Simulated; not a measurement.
## W2COS MXene bilayer (AB) in a perpendicular field

Aim: how the W2COS MXene bilayer (AB) screens a field along its normal, and what the field does to its bands. A positive field points along +c.

Method: plane-wave DFT, r2SCAN-D4, built-in PAW.

### Step 1. The starting structure

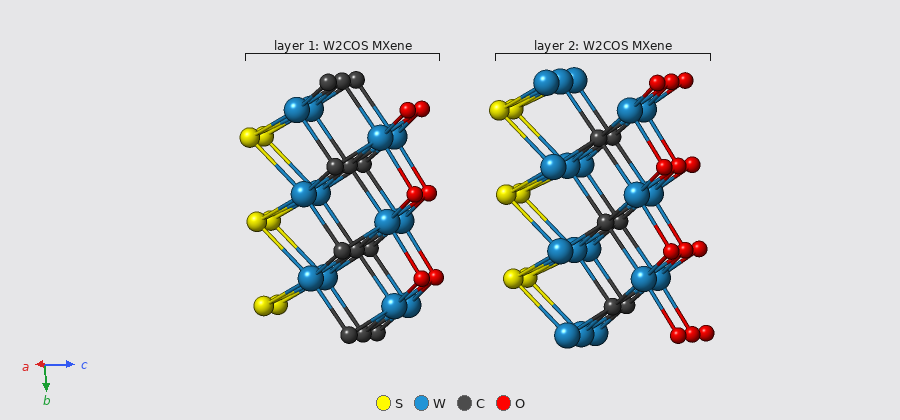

Start, viewed from the side, with the c axis across the page; sulfur yellow, tungsten blue, carbon dark grey, oxygen red. 2×3×1 cells are drawn. Bonds to atoms that aren't drawn are left out. Some periodic images of atoms are drawn too.

The cell holds 10 atoms: 2 S, 4 W, 2 C and 2 O. Cell: a = 3.125 Å, b = 3.125 Å, c = 58.184 Å, α = 90.0°, β = 90.0°, γ = 120.0°. Regions: layer 1: W2COS MXene, 5 atoms (1 S, 2 W, 1 C and 1 O); layer 2: W2COS MXene, 5 atoms (1 S, 2 W, 1 C and 1 O). Vacuum lies along c.

### Step 2. Relaxation

The starting cell is a guess, so the in-plane lattice and the atoms are relaxed first, with the slab cut off from its images along the normal.

input.yaml

```yaml
crystal:
  lattice:
    - [3.125408, 0.0, 0.0]
    - [-1.562704, 2.7066827252, 0.0]
    - [0.0, 0.0, 58.1844764806]
  atoms:
    - { symbol: S, position: [0.3333333333, 0.6666666667, 0.3832637389] }
    - { symbol: W, position: [0.6666666667, 0.3333333333, 0.4132002413] }
    - { symbol: C, position: [0.0, 0.0, 0.4343949448] }
    - { symbol: W, position: [0.3333333333, 0.6666666667, 0.4555896483] }
    - { symbol: O, position: [0.6666666667, 0.3333333333, 0.4746495957] }
    - { symbol: S, position: [0.6666666667, 0.3333333333, 0.5253504043] }
    - { symbol: W, position: [0.0, 0.0, 0.5552869067] }
    - { symbol: C, position: [0.3333333333, 0.6666666667, 0.5764816102] }
    - { symbol: W, position: [0.6666666667, 0.3333333333, 0.5976763137] }
    - { symbol: O, position: [0.0, 0.0, 0.6167362611] }
  periodic: [true, true, false]
kpoints:
  mp_grid: { grid: [12, 12, 1] }
hamiltonian:
  xc: r2scan
  dispersion: d4
scf:
  occupations: { method: fermi_dirac, width: 0.05 }
  convergence: { dr2_threshold: 1.0e-09 }
relax:
  f_tol: 0.004
  max_steps: 90
  cell: {}
output:
  write_potential: true
  write_density: true
  volumetric_format: npy
```

On the command line:

```console
$ dft run input.yaml --threads 4 --pin off --max-ram 6144MiB --backend cpu --events-out ev --progress --plain --runs-dir out
```

Numbers of over 12 decimals in the logs are rounded to 6 here.

Log:

```text
Warning: relax.cell: scf.convergence.dr2_threshold = 1e-9 eV is looser than the 1.79782543085e-10 eV advised for a relaxation that steers and ends on the stress (1e-10 eV for each atom of the cell: 10, times the square of relax.cell.stress_2d_tol = 0.05 N/m over 23.6 Å (the atoms' height at the walk's start and 5 Å past either face), 2.120e-2 GPa, over a crystal's default 0.05). What an SCF threshold leaves in a stress goes as its square root, and in the free energy as the threshold itself, and one threshold admits the most on a small cell: [figures from the program's tests cut] Set scf.convergence.dr2_threshold to 1.79782543085e-10 eV or tighter. [rest of the remark cut]
Engine: dft, x86_64-unknown-linux-gnu
Pseudopotentials: kind: paw
Pseudopotential: S, paw, valence charge 6, recommended cutoff 500 eV (meta_gga), S.paw
Pseudopotential: W, paw, valence charge 14, recommended cutoff 500 eV (meta_gga), W.paw
Pseudopotential: C, paw, valence charge 4, recommended cutoff 500 eV (meta_gga), C.paw
Pseudopotential: O, paw, valence charge 6, recommended cutoff 500 eV (meta_gga), O.paw
Functional definition: r2SCAN
  parameter k0 = 0.174
  parameter k1 = 0.065
  parameter a1 = 4.9479
  exchange = r2scan_x(k0 = k0, k1 = k1, a1 = a1)
  correlation = r2scan_c
Crystal: 10 atoms, lattice volume = 492.211 Å³
Basis set: ecut = 500 eV, 12501 PW (Γ), exchange–correlation on 96×96×1728 points (64 copies of the dense FFT grid, shifted against one another)
Bands: 54, of which v1, the nominal top of the filled ones, is band 44 counted from 1 (43 counted from 0)
Symmetry: 6 space group operations
Space group: P3m1 (ITA 156), of the structure as read, at distance tolerance 7.9e-5 Å
k-points: 19 of 144 (time reversal used)
Non-local potential: S, projectors of the file, l = 0: 2, l = 1: 2, l = 2: 2
Non-local potential: W, projectors of the file, l = 0: 3, l = 1: 2, l = 2: 2, l = 3: 1
Non-local potential: C, projectors of the file, l = 0: 2, l = 1: 2, l = 2: 1
Non-local potential: O, projectors of the file, l = 0: 2, l = 1: 2, l = 2: 1
PAW form: soft (Blöchl's): semilocal exchange-correlation on the pseudo side does not see the compensation charge
PAW frozen core: S, regenerated for the run's functional (the file was generated under x = pbe(κ = 0.804, μ = 0.219515), c = pbe(β = 0.066725))
PAW frozen core: W, regenerated for the run's functional (the file was generated under x = pbe(κ = 0.804, μ = 0.219515), c = pbe(β = 0.066725))
PAW frozen core: C, regenerated for the run's functional (the file was generated under x = pbe(κ = 0.804, μ = 0.219515), c = pbe(β = 0.066725))
PAW frozen core: O, regenerated for the run's functional (the file was generated under x = pbe(κ = 0.804, μ = 0.219515), c = pbe(β = 0.066725))
PAW one-centre angular grid: S, 302 points (default); XC on 160 Gauss nodes
PAW one-centre angular grid: W, 590 points (default); XC on 160 Gauss nodes
PAW one-centre angular grid: C, 302 points (default); XC on 239 of its mesh's 2573 points in the sphere
PAW one-centre angular grid: O, 302 points (default); XC on 160 Gauss nodes
Initial density: superposition of atomic densities (neutral atoms: chi_scale 0, normalization atom), corrected by the library's trained network
Initial wavefunctions: pseudopotential atomic-orbital guess
Functional: x = r2scan, c = r2scan; τ floored in thin density (d = 2e-4 eV/Å³)
SCF iter   1: F=—  HF=-45042.112028 eV  |F-HF|=—  |Δ(HF+E_count)|=         —  Δρ=1.15e-2  dr2=4.03e1  dr2_τ=6.34e-1  ethr=1.77e-3  ⟨swp⟩=14.9  Hψ=7602  notcnv=0
preconditioner: auto → LDOS  [metal: Δε(μ)=0.020 eV  Ē_g=8.870 eV  σ=0.050 eV  W_gap=0.10  n_scr=36 (ndim 8)  ℏωp=12.5 eV  f_vac=0.713  D(μ)=5.47/eV (n_scr^D=26)  β→1.0]
SCF iter   2: F=—  HF=-45042.113569 eV  |F-HF|=—  |Δ(HF+E_count)|=   1.54e-3  Δρ=3.81e-3  dr2=2.16e0  dr2_τ=1.08e-1  ethr=1.77e-3  ⟨swp⟩=2.6  Hψ=1442  notcnv=0  defer=21
SCF iter   3: F=—  HF=-45042.129648 eV  |F-HF|=—  |Δ(HF+E_count)|=   1.61e-2  Δρ=8.56e-4  dr2=5.59e-2  dr2_τ=4.21e-4  ethr=1.77e-3  ⟨swp⟩=1.1  Hψ=1008  notcnv=0  defer=21
SCF iter   4: F=—  HF=-45042.136315 eV  |F-HF|=—  |Δ(HF+E_count)|=   6.67e-3  Δρ=5.06e-4  dr2=3.78e-3  dr2_τ=2.15e-4  ethr=6.35e-5  ⟨swp⟩=3.8  Hψ=2593  notcnv=0  defer=23
SCF iter   5: F=—  HF=-45042.136735 eV  |F-HF|=—  |Δ(HF+E_count)|=   4.20e-4  Δρ=3.11e-4  dr2=6.36e-3  dr2_τ=1.11e-4  ethr=4.30e-6  ⟨swp⟩=3.2  Hψ=2247  notcnv=0  defer=21
SCF iter   6: F=—  HF=-45042.136593 eV  |F-HF|=—  |Δ(HF+E_count)|=   1.42e-4  Δρ=7.91e-5  dr2=9.59e-5  dr2_τ=3.88e-6  ethr=4.30e-6  ⟨swp⟩=2.6  Hψ=1232  notcnv=0  defer=21
SCF iter   7: F=—  HF=-45042.136615 eV  |F-HF|=—  |Δ(HF+E_count)|=   2.11e-5  Δρ=2.78e-5  dr2=1.80e-5  dr2_τ=8.99e-7  ethr=1.09e-7  ⟨swp⟩=3.5  Hψ=2429  notcnv=0  defer=21
SCF iter   8: F=—  HF=-45042.136617 eV  |F-HF|=—  |Δ(HF+E_count)|=   2.62e-6  Δρ=8.95e-6  dr2=1.09e-6  dr2_τ=8.87e-8  ethr=2.05e-8  ⟨swp⟩=3.1  Hψ=1899  notcnv=0  defer=21
SCF iter   9: F=—  HF=-45042.136636 eV  |F-HF|=—  |Δ(HF+E_count)|=   1.93e-5  Δρ=2.57e-6  dr2=1.08e-7  dr2_τ=8.32e-9  ethr=1.24e-9  ⟨swp⟩=3.3  Hψ=2285  notcnv=0  defer=20
SCF iter  10: F=—  HF=-45042.136636 eV  |F-HF|=—  |Δ(HF+E_count)|=   2.53e-8  Δρ=8.86e-7  dr2=4.87e-9  dr2_τ=4.15e-10  ethr=1.23e-10  ⟨swp⟩=3.3  Hψ=2259  notcnv=0  defer=20
SCF iter  11: F=—  HF=-45042.136636 eV  |F-HF|=—  |Δ(HF+E_count)|=   5.40e-9  Δρ=3.55e-7  dr2=2.40e-9  dr2_τ=1.21e-10  ethr=1.14e-12  ⟨swp⟩=15.8  Hψ=10913  notcnv=0
SCF iter  12: F=-45042.136636 eV  HF=-45042.136636 eV  |F-HF|=1.01e-9  |Δ(HF+E_count)|=   1.93e-9  Δρ=9.33e-8  dr2=8.27e-11  dr2_τ=5.26e-12  ethr=1.14e-12  ⟨swp⟩=10.5  Hψ=8656  notcnv=0
SCF 1 converged in 12 iterations: F = -45042.136636 eV  dr2 = 8.27e-11
  greatest PAW one-centre occupation: 0.999 electrons in one spin orbital (limit 2), on the W atom at site 8 (counted from 0), in its partial waves of l = 0
relax step   1: F+E_penalty+E_count = -45042.13663650 eV  Δ(F+E_penalty+E_count) = +0.000e0 eV  max|allowed force component| = 2.092e0 eV/Å  Δτ_max = 0.0000 Å  P = -15.245 N/m  Ω = 492.211 Å³  fix = [c, alpha, beta]  reactions: c +0.000 N/m  (12 SCF iters, accepted)
Crystal: 10 atoms, lattice volume = 488.755 Å³
Basis set: ecut = 500 eV, 12465 PW (Γ), exchange–correlation on 96×96×1728 points (64 copies of the dense FFT grid, shifted against one another)
Initial density: handed on by an earlier stage of this run
Initial wavefunctions: those handed on with the density
iter 1 solved again at ethr=1.14e-3 eV; its pass at ethr=3.10e-3 eV (dr2=1.00e0 eV) is discarded
[...]
relax step   6: F+E_penalty+E_count = -45043.22545418 eV  Δ(F+E_penalty+E_count) = -4.242e-3 eV  max|allowed force component| = 3.151e-2 eV/Å  Δτ_max = 0.0160 Å  P = -0.172 N/m  Ω = 505.063 Å³  energy of the carried Pulay correction = -1.586e-3 eV  fix = [c, alpha, beta]  reactions: c -0.000 N/m  (9 SCF iters, accepted)
[...]
relax step   7: F+E_penalty+E_count = -45043.22613245 eV  Δ(F+E_penalty+E_count) = -6.783e-4 eV  max|allowed force component| = 9.148e-3 eV/Å  Δτ_max = 0.0161 Å  P = -0.043 N/m  Ω = 504.994 Å³  energy of the carried Pulay correction = -1.577e-3 eV  fix = [c, alpha, beta]  reactions: c -0.000 N/m  (10 SCF iters, accepted)
[...]
relax step   8: F+E_penalty+E_count = -45043.22652985 eV  Δ(F+E_penalty+E_count) = -3.974e-4 eV  max|allowed force component| = 7.331e-3 eV/Å  Δτ_max = 0.0156 Å  P = +0.017 N/m  Ω = 504.958 Å³  energy of the carried Pulay correction = -1.573e-3 eV  fix = [c, alpha, beta]  reactions: c +0.000 N/m  (10 SCF iters, accepted)
[...]
relax step   9: F+E_penalty+E_count = -45043.22663309 eV  Δ(F+E_penalty+E_count) = -1.032e-4 eV  max|allowed force component| = 3.025e-3 eV/Å  Δτ_max = 0.0148 Å  P = -0.004 N/m  Ω = 505.001 Å³  energy of the carried Pulay correction = -1.578e-3 eV  fix = [c, alpha, beta]  reactions: c -0.000 N/m  (10 SCF iters, accepted)
Initial wavefunctions: pseudopotential atomic-orbital guess (no wavefunctions were taken with the density)
iter 1 solved again at ethr=3.06e-7 eV; its pass at ethr=3.10e-3 eV (dr2=2.69e-4 eV) is discarded
SCF iter   1: F=—  HF=-45043.227402 eV  |F-HF|=—  |Δ(HF+E_count)|=         —  Δρ=6.57e-5  dr2=1.13e-6  dr2_τ=8.61e-6  ethr=3.06e-7  ⟨swp⟩=7.5  Hψ=13235  notcnv=0
preconditioner: auto → LDOS  [metal: Δε(μ)=0.053 eV  Ē_g=9.120 eV  σ=0.050 eV  W_gap=0.24  n_scr=36 (ndim 8)  ℏωp=12.4 eV  f_vac=0.724  D(μ)=2.14/eV (n_scr^D=16)  β→1.0]
SCF iter   2: F=—  HF=-45043.228215 eV  |F-HF|=—  |Δ(HF+E_count)|=   8.13e-4  Δρ=5.75e-6  dr2=3.24e-7  dr2_τ=1.16e-8  ethr=1.28e-9  ⟨swp⟩=5.7  Hψ=3658  notcnv=0
SCF iter   3: F=—  HF=-45043.228215 eV  |F-HF|=—  |Δ(HF+E_count)|=   6.30e-8  Δρ=4.33e-6  dr2=4.40e-7  dr2_τ=1.38e-8  ethr=3.68e-10  ⟨swp⟩=4.4  Hψ=2265  notcnv=0
SCF iter   4: F=—  HF=-45043.228215 eV  |F-HF|=—  |Δ(HF+E_count)|=   9.64e-8  Δρ=1.30e-6  dr2=1.27e-8  dr2_τ=5.68e-10  ethr=3.68e-10  ⟨swp⟩=2.2  Hψ=1280  notcnv=0
SCF iter   5: F=—  HF=-45043.228215 eV  |F-HF|=—  |Δ(HF+E_count)|=   1.45e-8  Δρ=4.31e-7  dr2=1.17e-9  dr2_τ=2.17e-10  ethr=1.44e-11  ⟨swp⟩=4.3  Hψ=2769  notcnv=0
SCF iter   6: F=-45043.228215 eV  HF=-45043.228215 eV  |F-HF|=3.25e-9  |Δ(HF+E_count)|=   3.97e-9  Δρ=1.35e-7  dr2=9.77e-11  dr2_τ=7.46e-12  ethr=1.14e-12  ⟨swp⟩=19.9  Hψ=10991  notcnv=0
SCF 10 converged in 6 iterations: F = -45043.228215 eV  dr2 = 9.77e-11
relax step  10: F+E_penalty+E_count = -45043.22821469 eV  Δ(F+E_penalty+E_count) = -1.582e-3 eV  max|allowed force component| = 3.029e-3 eV/Å  Δτ_max = 0.0000 Å  P = -0.002 N/m  Ω = 505.001 Å³  fix = [c, alpha, beta]  reactions: c -0.000 N/m  stress off target by 1.56e-3 N/m on what of the cell is left free  SCF on the basis re-selected at this cell (its energy is not comparable with the rows above)  (6 SCF iters)
basis re-selected at this cell: Δ(F+E_penalty+E_count) = -1.582e-3 eV, ΔP = +0.002 N/m vs the last step (what re-selecting the basis moved, of the pressure what is left beyond the Pulay correction that the steps carried, after the strain that the cell walked since its last selection, with what the two solves' SCF thresholds leave and, on support functions, any second-order correction that the steps lacked; it is no m [...]
WARN: The output density's exchange-correlation potential varies sharply where the density is thin. Do not read a vacuum level from v_tot or v_xc, or from such a field of the output density. On a cell that repeats whose density bears no net charge and no dipole along the vacuum's axis use v_es (v_loc + v_h of the components); under efield.dipole_correction with no amplitude use v_es + v_field, which holds any externa [...]
SCF converged after 6 iterations
Free energy (F): -45043.228215 eV
Harris-Foulkes:  -45043.228215 eV  (|F-HF|=3.25e-9)
Internal energy: -45043.208804 eV  (E = F + TS)
E sigma→0 (E₀):  -45043.218510 eV
Entropy (-TS):   -0.019410 eV (-1.941 meV/atom)
Fermi energy:    -5.452710 eV
--- Per-component energies (eV) ---
  E_band       = -2501.021562
  E_kinetic    = 2557.821821
  E_local      = -773631.675597  (includes V_loc(G=0)·N_el)
  E_nonlocal   = 207.108120
  E_hartree    = 385242.659890
  E_xc         = -1423.920632
  E_vxc        = -1574.268577  (∫ρ·V_xc dr)
  E_paw        = -36111.792864  (= ΣΔE_a)
  E_vpaw       = -628.488299  (= ΣTr[D̂ρ^β])
  E_aug_tail   = 0.001787  (compensation charges beyond the density's cutoff)
  E_vtau       = 83.157318  (kinetic-family band-sum trace: ∫τ·v_τ [+ j·A + Jᵃ·Aᵃ] dr)
  E_ewald      = 378120.439846
  E_disp       = -1.166419  (pairwise vdW)
  E_core_change = -2.684758  (= ΣΔE_core)
  E_smearing   = -0.019410  (= −TS)
  E_closure    = -0.000000  (closes the sum)
  Σ components = -45043.228215   (vs F -45043.228215, Δ=0.00e0)
--- Forces (eV/Å), atoms counted from 1 ---
  atom   1  S      0.00000000     0.00000000    -0.00006872
  atom   2  W     -0.00000000    -0.00000000    -0.00039862
  atom   3  C      0.00000000     0.00000000     0.00080537
  atom   4  W      0.00000000     0.00000000    -0.00046745
  atom   5  O     -0.00000000    -0.00000000    -0.00104032
  atom   6  S      0.00000000     0.00000000     0.00301205
  atom   7  W     -0.00000000    -0.00000000     0.00031314
  atom   8  C      0.00000000     0.00000000    -0.00029917
  atom   9  W      0.00000000     0.00000000    -0.00086538
  atom  10  O     -0.00000000    -0.00000000    -0.00115775
  max |Σ_I F_I| component: 1.67e-4 eV/Å
--- 2D stress c σ (N/m, compression-positive) ---
       -0.001557       0.000000       0.000000
        0.000000      -0.001557      -0.000000
        0.000000      -0.000000      -0.000000
  P = ½ c Tr σ = -0.0016 N/m
--- Band table (eV; the first three rows and the last of 19) ---
  k-point 0: bands = [... 40 lower, -6.9190, -6.9190, -6.8627, -6.8627, -6.5968, -6.4913, -4.7375, -4.7375, ... 6 higher]
  k-point 1: bands = [... 40 lower, -7.3768, -7.3083, -6.7144, -6.6546, -6.1652, -6.0824, -4.6643, -4.6514, ... 6 higher]
  k-point 2: bands = [... 40 lower, -7.9543, -7.8550, -6.4571, -6.3993, -5.7191, -5.6162, -4.6081, -4.5712, ... 6 higher]
  k-point 18: bands = [... 40 lower, -6.4305, -6.3651, -6.1920, -6.1419, -5.8188, -5.7685, -3.9399, -3.9035, ... 6 higher]
  the weakly bound empty levels are not read free of the cell's end (no_gap_told)
--- Relaxed structure (9 steps of the walk, 7 accepted, 1 SCFs on fresh bases) ---
  F+E_penalty+E_count = -45043.22821469 eV   max|allowed force component| = 3.029e-3 eV/Å   (the final SCF, on the basis selected at the relaxed cell)
  cell:  # Å, volume = 505.0010 Å³
    - [3.165755, 0, 0]
    - [-1.582877, 2.741624, 0]
    - [0, 0, 58.1844764806]
  atoms:
    - { symbol: S, position: [0.333333, 0.666667, 0.388187] }
    - { symbol: W, position: [0.666667, 0.333333, 0.416310] }
    - { symbol: C, position: [-1.7763568395198033e-17, -2.2204460492583898e-17, 0.435391] }
    - { symbol: W, position: [0.333333, 0.666667, 0.453503] }
    - { symbol: O, position: [0.666667, 0.333333, 0.472380] }
    - { symbol: S, position: [0.666667, 0.333333, 0.528384] }
    - { symbol: W, position: [-1.7763568395198036e-17, -2.2204460492583907e-17, 0.556481] }
    - { symbol: C, position: [0.333333, 0.666667, 0.575612] }
    - { symbol: W, position: [0.666667, 0.333333, 0.593805] }
    - { symbol: O, position: [-1.776356839519805e-17, -2.2204460492583938e-17, 0.612577] }
```

Run time: 4.5 min. Hardware: 4 threads of Intel Xeon Platinum 8488C (Sapphire Rapids), shared host; peak memory 2.1 GiB.

Relaxation path:

```
step  energy less that of the first step (eV)  largest force component (eV/Å)  volume (Å³)
   1                                   0.0000                          2.0916       492.21
   2                                  -0.9708                          0.7424       488.75
   3                                  -0.8486                          1.4278       516.67
   4                                  -1.0846                          0.2335       506.85
   5                                  -1.0845                          0.3547       504.31
   6                                  -1.0888                          0.0315       505.06
   7                                  -1.0895                          0.0091       504.99
   8                                  -1.0899                          0.0073       504.96
   9                                  -1.0900                          0.0030       505.00
 10*                                  -1.0916                          0.0030       505.00
```

Relaxation steps marked * repeat the geometry before them on a plane-wave basis chosen anew for their cell, so energy and pressure can jump there. Relaxation steps 3, 5 were tried and not accepted.

The run keeps the 6 symmetry operations that it works with, so distortions that break them were not tested.

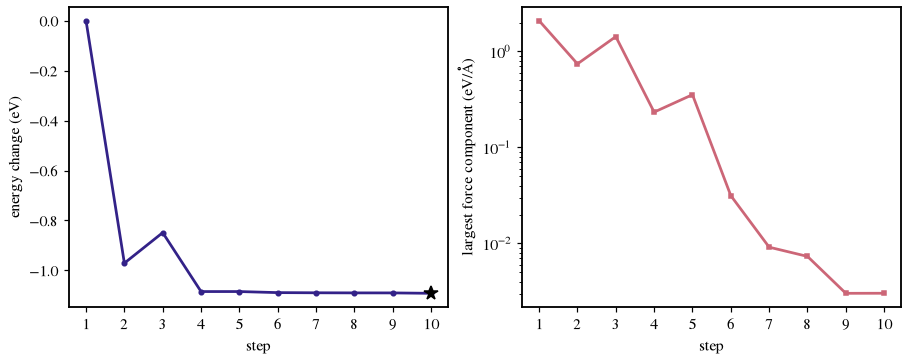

Energy and largest force along the relaxation. Stars mark steps on a basis chosen anew.

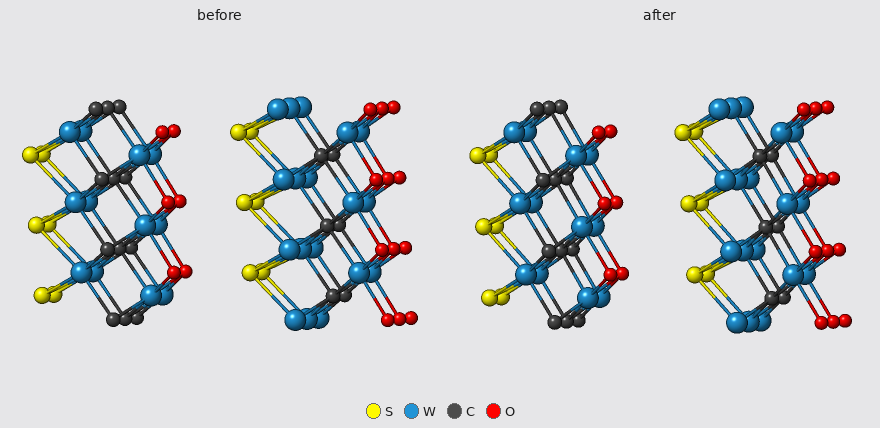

The structure before and after the relaxation, drawn at the same scale. Bonds to atoms that aren't drawn are left out.

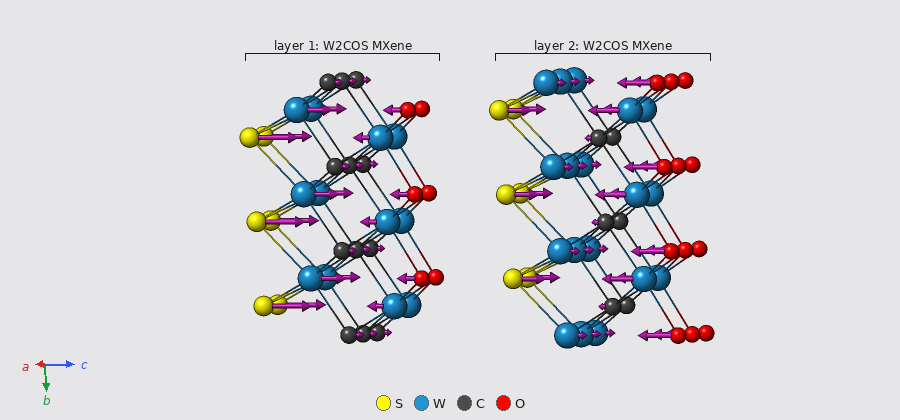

Displacements in the relaxation, exaggerated, measured against the changing cell; the longest in the cell stands for 0.29 Å. Bonds to atoms that aren't drawn are left out. 2×3×1 cells are drawn. Some periodic images of atoms are drawn too.

```
cell as run  before  after  change
      a (Å)   3.125  3.166  +1.3 %
      b (Å)   3.125  3.166  +1.3 %
```

The atoms that moved most (Å, along periodic axes as changes of fractional coordinates times the final cell, across vacuum about the mean position):

```
atom     dx     dy      dz  length
  S1  0.000  0.000   0.286   0.286
 O10  0.000  0.000  -0.242   0.242
  W9  0.000  0.000  -0.225   0.225
  W2  0.000  0.000   0.181   0.181
  S6  0.000  0.000   0.176   0.176
  O5  0.000  0.000  -0.132   0.132
  W4  0.000  0.000  -0.121   0.121
  W7  0.000  0.000   0.069   0.069
```

The relaxed structure:

```cif
data_structure
_symmetry_space_group_name_H-M 'P 1'
_symmetry_Int_Tables_number 1
_cell_length_a 3.1658
_cell_length_b 3.1658
_cell_length_c 58.1845
_cell_angle_alpha 90.000
_cell_angle_beta 90.000
_cell_angle_gamma 120.000
_cell_volume 505.00
loop_
_atom_site_label
_atom_site_type_symbol
_atom_site_fract_x
_atom_site_fract_y
_atom_site_fract_z
_atom_site_occupancy
S1 S 0.33333 0.66667 0.38819 1
W2 W 0.66667 0.33333 0.41631 1
C3 C 0.00000 0.00000 0.43539 1
W4 W 0.33333 0.66667 0.45350 1
O5 O 0.66667 0.33333 0.47238 1
S6 S 0.66667 0.33333 0.52838 1
W7 W 0.00000 0.00000 0.55648 1
C8 C 0.33333 0.66667 0.57561 1
W9 W 0.66667 0.33333 0.59380 1
O10 O 0.00000 0.00000 0.61258 1
```

Numbers from this step:

| Item | Value |
| --- | --- |
| energy at zero smearing | -45043.2185 eV |

The lattice constant a goes from 3.125 to 3.166 Å.

(Part 1 of 3 ends here.)

[Logs are printed without paths, hosts, clocks, repeated set-up lines and the standing remarks that a program may print on its own settings, such as how far it seeks lower states.]

[Hosts, paths, dates, database ids (printed as entryN), source tags and the programs' standing remarks are cut or masked in the printed files.]

[Maps of the electrostatic potential energy from the program leave out the sawtooth potential of an applied field or a dipole correction, so their vacuum need not be flat; planar profiles and work functions include it.]
